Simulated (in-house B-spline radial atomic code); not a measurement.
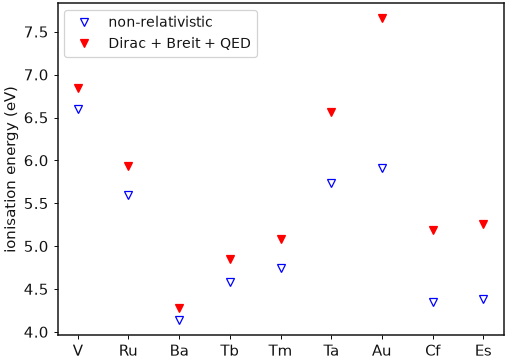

**Figure.** Ionisation energies with and without relativity. The figure is for V, Ru, Ba, Tb, Tm, Ta, Au, Cf and Es. The calculation used Hartree–Fock ΔSCF (a B-spline radial code). Open p, d and f shells are averaged over both j, so the values don't run from ground level to ground level. Some pairs of configurations differ by more than the removed electron.

With relativity the highest value is 7.655 eV (Au) and the lowest 4.277 eV (Ba). Relativity matters most for Au ([Xe] 4f14 5d10 6s1 → [Xe] 4f14 5d10), where it raises the value from 5.916 eV to 7.655 eV.
